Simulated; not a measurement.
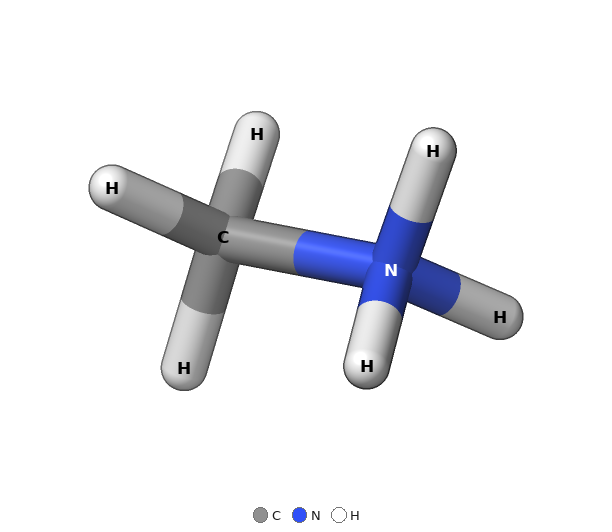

Charge +1, singlet. Computed geometry: PBE0-D4/def2-TZVP optimisation. No frequency run is at hand to confirm it as a minimum. Method: RKS PBE-D4/def2-TZVPP.

Predict the main results.

The species is CH₆N⁺.
- dispersion correction: −4.9 kJ/mol

Cost: the PBE-D4/def2-TZVPP run behind this (8 atoms in its input) took 1 s of wall time on 2 threads of Arm Neoverse V1. The host was shared with other jobs. The program was a development build.
